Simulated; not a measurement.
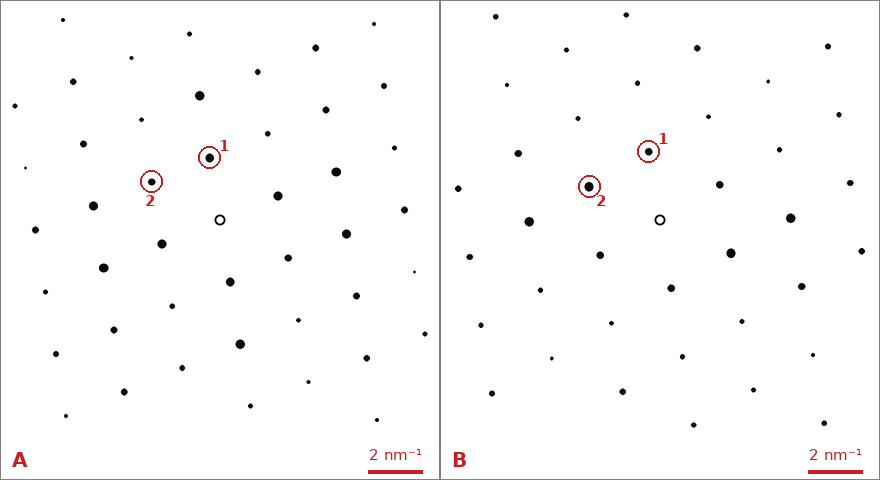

Kinematic electron diffraction patterns (120 kV, B = 0.5 Å², same scale) along [011] of the run's own cell, for the start and the end of one relaxation of LiRhO6 with DFT, PAW plane waves, lda. k mesh 5×5×5. The start is a generated model structure, and the relaxation ends in the nearest stationary point of its symmetry, not necessarily the ground state. Spot 1 is -1 -1 1 and spot 2 is 0 -1 1 in both.

Start structure:

```
CELL_PARAMETERS angstrom
2.33035 4.03629 0.00000
-2.33035 4.03629 0.00000
0.00000 -2.69086 4.19598
ATOMIC_POSITIONS crystal
Li 0.50000 0.50000 0.50000
Rh 0.00000 0.00000 0.00000
O 0.23520 0.89020 0.76150
O 0.63610 0.23520 0.76150
O 0.89020 0.63610 0.76150
O 0.76480 0.10980 0.23850
O 0.36390 0.76480 0.23850
O 0.10980 0.36390 0.23850
```

Question: Which pattern belongs to the start structure, and which to the relaxed one?

Answer: B is the start: its cell gives d(1) = 3.844 Å, d(2) = 3.398 Å and an angle of 55.6°. A is the relaxed structure, with d(1) = 4.235 Å (+10.2 %), d(2) = 3.406 Å (+0.2 %) and 51.6°.

Question: Name reflections whose intensity changes strongly on relaxation.

Answer: 3 1 -1 goes from 0.75 to 33 % of the strongest spot; 2 2 -2 goes from 7.3 to 100 % of the strongest spot; 0 1 -1 goes from 88 to 35 % of the strongest spot.

Question: What did the relaxation do to the structure and the energy?

Answer: The volume changed by +6.1 % to 10.47 Å³ an atom; with the mean shift removed, the atoms moved by up to 0.67 Å relative to the cell (O most); the space group stayed R-3 (No. 148); the free energy fell by 910 meV an atom. Relaxed cell: a = 5.407 Å, b = 5.407 Å, c = 4.548 Å, α = 126.47°, β = 126.47°, γ = 60.00°.

The run behind this (8 atoms in its input) took 3.2 min of wall time on 2 threads of Arm Neoverse N1, with a peak memory of 0.4 GiB. Command: `dft run input.yaml --threads 2 --pin off --max-ram 2560MiB --backend cpu --events-out ev --progress --plain --runs-dir out`. The host was shared, and the program was a development build.
